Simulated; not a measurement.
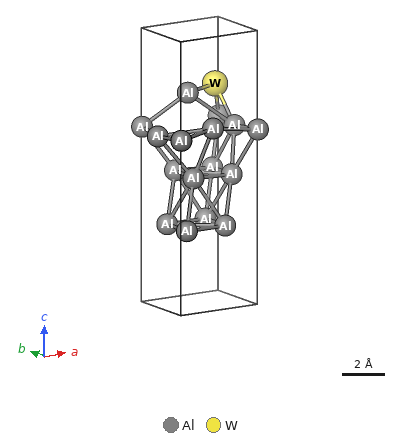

**Figure 1.** The structure as given in the input (ball-and-stick view of the cell of the calculation, with the vacuum cut short, seen slightly off an axis). An atom can appear more than once, as a periodic image.

Run report: Al12W, molecular dynamics (part 1 of 5)

- system: Al12W (slab, 13 atoms in the cell)
- method: DFT PBEsol, scalar-relativistic, plane waves, PAW, PAW set soft_1, no spin polarisation

One setting was made poor on purpose. The input holds or restrains some coordinates. It belongs to a series of runs on one base structure; here: dynamics from the start.

Input:
```yaml
accuracy: low
crystal:
  lattice:
    - [5.727565, 0.0, 0.0]
    - [2.863782, 4.960217, 0.0]
    - [0.0, 0.0, 15.676537]
  atoms:
    - { symbol: Al, position: [0.1666667, 0.1666667, 0.0637896] }
    - { symbol: Al, position: [0.6666667, 0.1666667, 0.0637896] }
    - { symbol: Al, position: [0.1666667, 0.6666667, 0.0637896] }
    - { symbol: Al, position: [0.6666667, 0.6666667, 0.0637896] }
    - { symbol: Al, position: [-0.1660486, 0.3293076, 0.21140368] }
    - { symbol: Al, position: [0.34014832, 0.33818187, 0.21525672] }
    - { symbol: Al, position: [-0.15893645, 0.83545062, 0.2100768] }
    - { symbol: Al, position: [0.35199635, 0.83031351, 0.2183701] }
    - { symbol: Al, position: [0.01437121, 0.01059144, 0.35874922] }
    - { symbol: Al, position: [0.47682972, 0.10555663, 0.37647687] }
    - { symbol: Al, position: [-0.03829526, 0.50712381, 0.35251153] }
    - { symbol: Al, position: [0.45131767, 0.69903081, 0.46338067] }
    - { symbol: W, position: [0.8639895, 0.80904685, 0.47298668] }
basis:
  ecutwfc: 420.0
kpoints:
  mp_grid: { grid: [3, 3, 1] }
hamiltonian:
  xc: pbesol
  pseudopotentials: { kind: paw, paw: { folder: soft_1 } }
scf:
  occupations: { method: fermi_dirac, width: 0.05 }
  lower_state_search: "off"
  max_iter: 84
md:
  timestep: 8
  n_steps: 140
  ensemble: nvt_langevin
  temperature: 1200.0
  initial_velocities: maxwell_boltzmann
  seed: 245514
  friction: 0.02
  constraints: [{ sites: [0, 1, 2, 3] }]
```

Hardware: 1 thread of Arm Neoverse V2, 24 GiB of memory available, shared host.

Launched with:
```bash
dft run input.yaml --threads 1 --pin off --max-ram 3072MiB --backend cpu --events-out ev --progress --plain --runs-dir out
```

What the program printed:
```
Warning: md: disabling space-group detection — thermal motion breaks the input geometry's symmetry, so no spatial operation reduces the k-mesh or symmetrises the density; time reversal is kept, so that k and −k are solved as one point where they differ and the mesh holds both, and exact exchange and, on two spinor components, a DFT+U term hold to it where the run has them: on two components no moment then forms, and a state that bears one, which a typed moment (crystal.atoms[].spin; refused beside efield: under a hybrid functional) reaches, can lie lower, under hf by electronvolts; crystal.symmetry.detect: false (a key that needs symmetry detection or time reversal refuses this as the deck is read) with time_reversal: false beside it drops time reversal too
Warning: [file] the record states the generating functional pbe (its physics header spells it `PBE`), which answers neither for hamiltonian.xc's functional nor for the pbesol family's — results may be inconsistent (PPs are generated against a specific XC)
Warning: [file] the record states the generating functional pbe (its physics header spells it `PBE`), which answers neither for hamiltonian.xc's functional nor for the pbesol family's — results may be inconsistent (PPs are generated against a specific XC)
Engine: dft, aarch64-unknown-linux-gnu
Pseudopotentials: kind: paw
Pseudopotential: Al, paw, valence charge 3, recommended cutoff 420 eV (normal), [file]
Pseudopotential: W, paw, valence charge 14, recommended cutoff 420 eV (normal), [file]
Functional definition: PBEsol
  exchange = pbesol_x
  correlation = pbesol_c
Crystal: 13 atoms, lattice volume = 445.370 Å³
Basis set: ecut = 420 eV, 8765 PW (Γ), exchange–correlation on 80×80×216 points (8 copies of the dense FFT grid, shifted against one another)
Bands: 38, of which v1, the nominal top of the filled ones, is band 25 counted from 1 (24 counted from 0)
Symmetry: 1 space group operations
k-points: 5 of 9 (time reversal used)
Non-local potential: Al, projectors of the file, l = 0: 2, l = 1: 2, l = 2: 1
Non-local potential: W, projectors of the file, l = 0: 3, l = 1: 2, l = 2: 2, l = 3: 1
PAW form: soft (Blöchl's): semilocal exchange-correlation on the pseudo side does not see the compensation charge
PAW frozen core: Al, regenerated for the run's functional, and the local potential with it (the file was generated under x = pbe(κ = 0.804, μ = 0.2195149727645171), c = pbe(β = 0.06672455060314922))
PAW frozen core: W, regenerated for the run's functional, and the local potential with it (the file was generated under x = pbe(κ = 0.804, μ = 0.2195149727645171), c = pbe(β = 0.06672455060314922))
PAW one-centre angular grid: Al, 110 points (default); XC on 64 Gauss nodes
PAW one-centre angular grid: W, 590 points (default); XC on 64 Gauss nodes
Initial density: superposition of atomic densities (neutral atoms: chi_scale 0, normalization atom)
Initial wavefunctions: pseudopotential atomic-orbital guess
Functional: x = pbesol(κ = 0.804, μ = 0.12345679012345678), c = pbesol(β = 0.046)
SCF iter   1: F=—  HF=-16548.298180 eV  |F-HF|=—  |Δ(HF+E_count)|=         —  Δρ=3.02e-2  dr2=1.88e1  ethr=3.10e-3  ⟨swp⟩=8.6  Hψ=1064  notcnv=0  defer=2
preconditioner: auto → LDOS  [metal: Δε(μ)=0.026 eV  Ē_g=5.682 eV  σ=0.050 eV  W_gap=0.13  n_scr=50 (ndim 8)  ℏωp=11.4 eV  f_vac=0.299  D(μ)=12.21/eV (n_scr^D=70)  β→1.0]
SCF iter   2: F=—  HF=-16545.456894 eV  |F-HF|=—  |Δ(HF+E_count)|=    2.84e0  Δρ=1.98e-2  dr2=4.38e0  ethr=3.10e-3  ⟨swp⟩=4.0  Hψ=524  notcnv=0  defer=17
SCF iter   3: F=—  HF=-16544.633610 eV  |F-HF|=—  |Δ(HF+E_count)|=   8.23e-1  Δρ=6.26e-3  dr2=1.00e0  ethr=3.10e-3  ⟨swp⟩=3.6  Hψ=442  notcnv=0  defer=17
SCF iter   4: F=—  HF=-16544.484276 eV  |F-HF|=—  |Δ(HF+E_count)|=   1.49e-1  Δρ=2.89e-3  dr2=3.14e-1  ethr=2.01e-3  ⟨swp⟩=2.2  Hψ=287  notcnv=0  defer=17
SCF iter   5: F=—  HF=-16544.471759 eV  |F-HF|=—  |Δ(HF+E_count)|=   1.25e-2  Δρ=1.16e-3  dr2=5.04e-2  ethr=6.28e-4  ⟨swp⟩=1.6  Hψ=196  notcnv=0  defer=17
SCF iter   6: F=—  HF=-16544.471445 eV  |F-HF|=—  |Δ(HF+E_count)|=   3.14e-4  Δρ=7.52e-4  dr2=1.70e-2  ethr=1.01e-4  ⟨swp⟩=1.6  Hψ=194  notcnv=0  defer=17
SCF iter   7: F=—  HF=-16544.470745 eV  |F-HF|=—  |Δ(HF+E_count)|=   7.00e-4  Δρ=1.54e-4  dr2=3.17e-4  ethr=3.39e-5  ⟨swp⟩=1.4  Hψ=184  notcnv=0  defer=17
SCF iter   8: F=—  HF=-16544.470698 eV  |F-HF|=—  |Δ(HF+E_count)|=   4.72e-5  Δρ=6.00e-5  dr2=6.90e-5  ethr=6.34e-7  ⟨swp⟩=2.0  Hψ=276  notcnv=0  defer=17
SCF iter   9: F=—  HF=-16544.470690 eV  |F-HF|=—  |Δ(HF+E_count)|=   8.46e-6  Δρ=2.11e-5  dr2=4.29e-6  ethr=1.38e-7  ⟨swp⟩=1.6  Hψ=202  notcnv=0  defer=17
SCF iter  10: F=—  HF=-16544.470768 eV  |F-HF|=—  |Δ(HF+E_count)|=   7.88e-5  Δρ=7.63e-6  dr2=3.68e-7  ethr=8.58e-9  ⟨swp⟩=3.2  Hψ=327  notcnv=0  defer=17
SCF iter  11: F=—  HF=-16544.470768 eV  |F-HF|=—  |Δ(HF+E_count)|=   6.94e-8  Δρ=3.00e-6  dr2=1.28e-7  ethr=7.37e-10  ⟨swp⟩=2.8  Hψ=314  notcnv=0  defer=17
SCF iter  12: F=—  HF=-16544.470768 eV  |F-HF|=—  |Δ(HF+E_count)|=   9.39e-9  Δρ=1.05e-6  dr2=1.37e-8  ethr=2.56e-10  ⟨swp⟩=1.8  Hψ=231  notcnv=0  defer=17
SCF iter  13: F=-16544.470768 eV  HF=-16544.470768 eV  |F-HF|=1.74e-9  |Δ(HF+E_count)|=  3.64e-11  Δρ=4.67e-7  dr2=2.51e-9  ethr=2.60e-11  ⟨swp⟩=4.2  Hψ=572  notcnv=0
SCF 1 converged in 13 iterations: F = -16544.470768 eV  dr2 = 2.51e-9
  greatest PAW one-centre occupation: 0.999 electrons in one spin orbital (limit 2), on the W atom at site 12 (counted from 0), in its partial waves of l = 0
md step     0: t =     0.00 fs  T =  1200.0 K  F+E_penalty+E_count = -16544.47076841 eV  E_kin = 1.396008 eV  (13 SCF iters)
Initial density: handed on by an earlier stage of this run
Initial wavefunctions: those handed on with the density
iter 1 solved again at ethr=1.02e-3 eV; its pass at ethr=3.10e-3 eV (dr2=5.09e-1 eV) is discarded
SCF iter   1: F=—  HF=-16544.428364 eV  |F-HF|=—  |Δ(HF+E_count)|=         —  Δρ=4.21e-3  dr2=5.19e-1  ethr=1.02e-3  ⟨swp⟩=2.4  Hψ=1055  notcnv=0
preconditioner: auto → LDOS  [metal: Δε(μ)=0.036 eV  Ē_g=5.354 eV  σ=0.050 eV  W_gap=0.18  n_scr=50 (ndim 8)  ℏωp=11.4 eV  f_vac=0.317  D(μ)=11.05/eV (n_scr^D=64)  β→1.0]
SCF iter   2: F=—  HF=-16544.401985 eV  |F-HF|=—  |Δ(HF+E_count)|=   2.64e-2  Δρ=1.79e-3  dr2=3.03e-2  ethr=1.02e-3  ⟨swp⟩=1.6  Hψ=216  notcnv=0
SCF iter   3: F=—  HF=-16544.398185 eV  |F-HF|=—  |Δ(HF+E_count)|=   3.80e-3  Δρ=9.91e-4  dr2=2.24e-2  ethr=6.06e-5  ⟨swp⟩=2.4  Hψ=377  notcnv=0
SCF iter   4: F=—  HF=-16544.396176 eV  |F-HF|=—  |Δ(HF+E_count)|=   2.01e-3  Δρ=2.39e-4  dr2=1.34e-3  ethr=4.47e-5  ⟨swp⟩=1.6  Hψ=261  notcnv=0
SCF iter   5: F=—  HF=-16544.396128 eV  |F-HF|=—  |Δ(HF+E_count)|=   4.73e-5  Δρ=7.75e-5  dr2=6.74e-5  ethr=2.69e-6  ⟨swp⟩=1.4  Hψ=223  notcnv=0
SCF iter   6: F=—  HF=-16544.396135 eV  |F-HF|=—  |Δ(HF+E_count)|=   6.71e-6  Δρ=2.38e-5  dr2=3.89e-6  ethr=1.35e-7  ⟨swp⟩=2.0  Hψ=292  notcnv=0
SCF iter   7: F=—  HF=-16544.396202 eV  |F-HF|=—  |Δ(HF+E_count)|=   6.73e-5  Δρ=7.78e-6  dr2=4.03e-7  ethr=7.77e-9  ⟨swp⟩=2.0  Hψ=297  notcnv=0
SCF iter   8: F=—  HF=-16544.396202 eV  |F-HF|=—  |Δ(HF+E_count)|=   3.31e-8  Δρ=2.40e-6  dr2=5.09e-8  ethr=8.05e-10  ⟨swp⟩=2.4  Hψ=321  notcnv=0
SCF iter   9: F=-16544.396202 eV  HF=-16544.396202 eV  |F-HF|=2.99e-9  |Δ(HF+E_count)|=   2.64e-9  Δρ=7.51e-7  dr2=5.55e-9  ethr=2.60e-11  ⟨swp⟩=5.0  Hψ=658  notcnv=0
SCF 2 converged in 9 iterations: F = -16544.396202 eV  dr2 = 5.55e-9
md step     1: t =     8.00 fs  T =   784.7 K  F+E_penalty+E_count = -16544.39620240 eV  E_kin = 0.912835 eV  (9 SCF iters)
[... from here on the SCF iterations and repeated set-up lines of each step are left out, up to the last step ...]
md step     2: t =    16.00 fs  T =   923.6 K  F+E_penalty+E_count = -16544.25541226 eV  E_kin = 1.074444 eV  (9 SCF iters)
md step     3: t =    24.00 fs  T =  1327.6 K  F+E_penalty+E_count = -16544.01588696 eV  E_kin = 1.544439 eV  (8 SCF iters)
md step     4: t =    32.00 fs  T =   705.8 K  F+E_penalty+E_count = -16543.65550909 eV  E_kin = 0.821087 eV  (9 SCF iters)
md step     5: t =    40.00 fs  T =   780.4 K  F+E_penalty+E_count = -16543.54614141 eV  E_kin = 0.907821 eV  (9 SCF iters)
md step     6: t =    48.00 fs  T =   729.4 K  F+E_penalty+E_count = -16543.60991556 eV  E_kin = 0.848504 eV  (8 SCF iters)
md step     7: t =    56.00 fs  T =   642.1 K  F+E_penalty+E_count = -16543.65938702 eV  E_kin = 0.746999 eV  (8 SCF iters)
md step     8: t =    64.00 fs  T =   836.8 K  F+E_penalty+E_count = -16543.68715699 eV  E_kin = 0.973507 eV  (8 SCF iters)
md step     9: t =    72.00 fs  T =   886.2 K  F+E_penalty+E_count = -16543.68914463 eV  E_kin = 1.030997 eV  (8 SCF iters)
md step    10: t =    80.00 fs  T =   822.9 K  F+E_penalty+E_count = -16543.72652972 eV  E_kin = 0.957266 eV  (9 SCF iters)
md step    11: t =    88.00 fs  T =  1015.9 K  F+E_penalty+E_count = -16543.82943223 eV  E_kin = 1.181791 eV  (8 SCF iters)
md step    12: t =    96.00 fs  T =   997.6 K  F+E_penalty+E_count = -16543.84300820 eV  E_kin = 1.160533 eV  (9 SCF iters)
md step    13: t =   104.00 fs  T =   871.9 K  F+E_penalty+E_count = -16543.68439646 eV  E_kin = 1.014335 eV  (9 SCF iters)
md step    14: t =   112.00 fs  T =  1058.3 K  F+E_penalty+E_count = -16543.58309184 eV  E_kin = 1.231118 eV  (9 SCF iters)
md step    15: t =   120.00 fs  T =   845.9 K  F+E_penalty+E_count = -16543.57747250 eV  E_kin = 0.984057 eV  (8 SCF iters)
md step    16: t =   128.00 fs  T =   839.1 K  F+E_penalty+E_count = -16543.58535223 eV  E_kin = 0.976115 eV  (9 SCF iters)
md step    17: t =   136.00 fs  T =   936.7 K  F+E_penalty+E_count = -16543.59836024 eV  E_kin = 1.089736 eV  (8 SCF iters)
md step    18: t =   144.00 fs  T =   961.5 K  F+E_penalty+E_count = -16543.68420588 eV  E_kin = 1.118497 eV  (8 SCF iters)
md step    19: t =   152.00 fs  T =   984.6 K  F+E_penalty+E_count = -16543.75802343 eV  E_kin = 1.145470 eV  (9 SCF iters)
md step    20: t =   160.00 fs  T =  1177.4 K  F+E_penalty+E_count = -16543.70113605 eV  E_kin = 1.369766 eV  (10 SCF iters)
md step    21: t =   168.00 fs  T =  1480.2 K  F+E_penalty+E_count = -16543.50930176 eV  E_kin = 1.722028 eV  (9 SCF iters)
md step    22: t =   176.00 fs  T =  1225.4 K  F+E_penalty+E_count = -16543.40859983 eV  E_kin = 1.425510 eV  (9 SCF iters)
md step    23: t =   184.00 fs  T =  1831.7 K  F+E_penalty+E_count = -16543.49754353 eV  E_kin = 2.130843 eV  (9 SCF iters)
md step    24: t =   192.00 fs  T =  1619.6 K  F+E_penalty+E_count = -16543.37390234 eV  E_kin = 1.884135 eV  (9 SCF iters)
md step    25: t =   200.00 fs  T =  1009.3 K  F+E_penalty+E_count = -16543.06920054 eV  E_kin = 1.174126 eV  (9 SCF iters)
md step    26: t =   208.00 fs  T =  1025.6 K  F+E_penalty+E_count = -16542.87908549 eV  E_kin = 1.193173 eV  (8 SCF iters)
md step    27: t =   216.00 fs  T =  1503.2 K  F+E_penalty+E_count = -16543.04348505 eV  E_kin = 1.748770 eV  (8 SCF iters)
md step    28: t =   224.00 fs  T =  1267.8 K  F+E_penalty+E_count = -16543.23907236 eV  E_kin = 1.474913 eV  (9 SCF iters)
md step    29: t =   232.00 fs  T =  1469.5 K  F+E_penalty+E_count = -16543.34420246 eV  E_kin = 1.709545 eV  (9 SCF iters)
md step    30: t =   240.00 fs  T =  2384.2 K  F+E_penalty+E_count = -16543.49035696 eV  E_kin = 2.773623 eV  (9 SCF iters)
md step    31: t =   248.00 fs  T =  2103.7 K  F+E_penalty+E_count = -16543.59200526 eV  E_kin = 2.447360 eV  (9 SCF iters)
md step    32: t =   256.00 fs  T =  1510.1 K  F+E_penalty+E_count = -16543.40663872 eV  E_kin = 1.756718 eV  (8 SCF iters)
md step    33: t =   264.00 fs  T =  1437.4 K  F+E_penalty+E_count = -16543.11597287 eV  E_kin = 1.672233 eV  (8 SCF iters)
md step    34: t =   272.00 fs  T =  1017.1 K  F+E_penalty+E_count = -16543.10779742 eV  E_kin = 1.183206 eV  (8 SCF iters)
md step    35: t =   280.00 fs  T =  1062.1 K  F+E_penalty+E_count = -16543.31019285 eV  E_kin = 1.235638 eV  (9 SCF iters)
md step    36: t =   288.00 fs  T =   872.8 K  F+E_penalty+E_count = -16543.45169041 eV  E_kin = 1.015396 eV  (7 SCF iters)
md step    37: t =   296.00 fs  T =   621.6 K  F+E_penalty+E_count = -16543.49861711 eV  E_kin = 0.723112 eV  (8 SCF iters)
md step    38: t =   304.00 fs  T =   950.3 K  F+E_penalty+E_count = -16543.60808169 eV  E_kin = 1.105536 eV  (8 SCF iters)
md step    39: t =   312.00 fs  T =   989.0 K  F+E_penalty+E_count = -16543.74703807 eV  E_kin = 1.150601 eV  (8 SCF iters)
md step    40: t =   320.00 fs  T =   841.0 K  F+E_penalty+E_count = -16543.79828089 eV  E_kin = 0.978423 eV  (9 SCF iters)
md step    41: t =   328.00 fs  T =   965.1 K  F+E_penalty+E_count = -16543.81405716 eV  E_kin = 1.122762 eV  (8 SCF iters)
md step    42: t =   336.00 fs  T =  1219.2 K  F+E_penalty+E_count = -16543.76931486 eV  E_kin = 1.418287 eV  (8 SCF iters)
md step    43: t =   344.00 fs  T =   953.6 K  F+E_penalty+E_count = -16543.62542872 eV  E_kin = 1.109319 eV  (8 SCF iters)
md step    44: t =   352.00 fs  T =   827.7 K  F+E_penalty+E_count = -16543.41077980 eV  E_kin = 0.962895 eV  (8 SCF iters)
md step    45: t =   360.00 fs  T =   618.3 K  F+E_penalty+E_count = -16543.24025373 eV  E_kin = 0.719342 eV  (7 SCF iters)
md step    46: t =   368.00 fs  T =   434.4 K  F+E_penalty+E_count = -16543.28786440 eV  E_kin = 0.505356 eV  (8 SCF iters)
md step    47: t =   376.00 fs  T =   717.8 K  F+E_penalty+E_count = -16543.43288618 eV  E_kin = 0.835060 eV  (9 SCF iters)
md step    48: t =   384.00 fs  T =   783.3 K  F+E_penalty+E_count = -16543.57551445 eV  E_kin = 0.911246 eV  (8 SCF iters)
md step    49: t =   392.00 fs  T =   848.3 K  F+E_penalty+E_count = -16543.66480517 eV  E_kin = 0.986808 eV  (7 SCF iters)
md step    50: t =   400.00 fs  T =  1226.4 K  F+E_penalty+E_count = -16543.65369699 eV  E_kin = 1.426702 eV  (9 SCF iters)
md step    51: t =   408.00 fs  T =   857.6 K  F+E_penalty+E_count = -16543.58486098 eV  E_kin = 0.997689 eV  (8 SCF iters)
md step    52: t =   416.00 fs  T =  1220.6 K  F+E_penalty+E_count = -16543.53245278 eV  E_kin = 1.419956 eV  (8 SCF iters)
md step    53: t =   424.00 fs  T =  1336.6 K  F+E_penalty+E_count = -16543.36956232 eV  E_kin = 1.554921 eV  (9 SCF iters)
md step    54: t =   432.00 fs  T =  1520.8 K  F+E_penalty+E_count = -16543.23615950 eV  E_kin = 1.769172 eV  (8 SCF iters)
md step    55: t =   440.00 fs  T =  1926.4 K  F+E_penalty+E_count = -16543.25654283 eV  E_kin = 2.241010 eV  (8 SCF iters)
md step    56: t =   448.00 fs  T =  1456.6 K  F+E_penalty+E_count = -16543.11691079 eV  E_kin = 1.694502 eV  (8 SCF iters)
md step    57: t =   456.00 fs  T =  1217.7 K  F+E_penalty+E_count = -16542.83725854 eV  E_kin = 1.416624 eV  (8 SCF iters)
md step    58: t =   464.00 fs  T =  1003.9 K  F+E_penalty+E_count = -16542.48905032 eV  E_kin = 1.167885 eV  (7 SCF iters)
md step    59: t =   472.00 fs  T =   690.2 K  F+E_penalty+E_count = -16542.22970921 eV  E_kin = 0.802985 eV  (7 SCF iters)
md step    60: t =   480.00 fs  T =  1071.6 K  F+E_penalty+E_count = -16542.48246554 eV  E_kin = 1.246591 eV  (8 SCF iters)
md step    61: t =   488.00 fs  T =  1304.3 K  F+E_penalty+E_count = -16542.84347516 eV  E_kin = 1.517353 eV  (8 SCF iters)
md step    62: t =   496.00 fs  T =  1709.2 K  F+E_penalty+E_count = -16542.99907596 eV  E_kin = 1.988388 eV  (8 SCF iters)
md step    63: t =   504.00 fs  T =  1480.7 K  F+E_penalty+E_count = -16542.89906958 eV  E_kin = 1.722543 eV  (8 SCF iters)
md step    64: t =   512.00 fs  T =  1088.0 K  F+E_penalty+E_count = -16542.70518687 eV  E_kin = 1.265751 eV  (9 SCF iters)
md step    65: t =   520.00 fs  T =  1169.3 K  F+E_penalty+E_count = -16542.56309397 eV  E_kin = 1.360273 eV  (9 SCF iters)
md step    66: t =   528.00 fs  T =  1182.7 K  F+E_penalty+E_count = -16542.45091348 eV  E_kin = 1.375921 eV  (8 SCF iters)
md step    67: t =   536.00 fs  T =   849.4 K  F+E_penalty+E_count = -16542.37763773 eV  E_kin = 0.988163 eV  (10 SCF iters)
md step    68: t =   544.00 fs  T =   862.8 K  F+E_penalty+E_count = -16542.40463742 eV  E_kin = 1.003705 eV  (8 SCF iters)
md step    69: t =   552.00 fs  T =  1333.9 K  F+E_penalty+E_count = -16542.52778981 eV  E_kin = 1.551744 eV  (8 SCF iters)
md step    70: t =   560.00 fs  T =  1525.6 K  F+E_penalty+E_count = -16542.65529929 eV  E_kin = 1.774849 eV  (10 SCF iters)
```

Run time: the PBEsol dynamics run behind this (13 atoms in its input) needed 15 min of wall time on one thread of Arm Neoverse V2. The machine was shared, so the time is rough. The program was a development build.
